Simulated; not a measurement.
Pu⁵⁷⁺ (Z = 94, 37 electrons); electrons: [Kr] 4d1 (high spin). Method: scalar-relativistic Kohn-Sham, LDA (Slater exchange, Perdew-Wang correlation), spin-polarised, spherical densities, finite nucleus; computed with the in-house radial solver.

```
Z 94
configuration [Kr] 4d1 5s0 5p0
relativity scalar-relativistic
functional lda,pw
spin polarised
nucleus finite rms 5.8948 fm
c 137.035999084
```

Wanted: the radial spin density.

The curve integrates to 1 unpaired electron, held by 4d (+1). Its largest value, 4.53 electrons/bohr, lies near r = 0.29 bohr. Regions of the opposite sign are negligible.

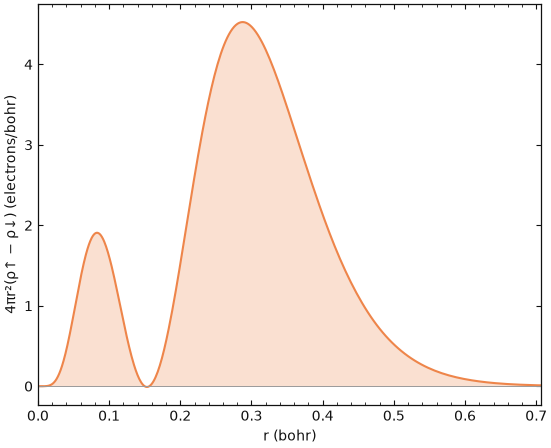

The run behind this needed 0.25 s (wall time) on one thread (processor not recorded).
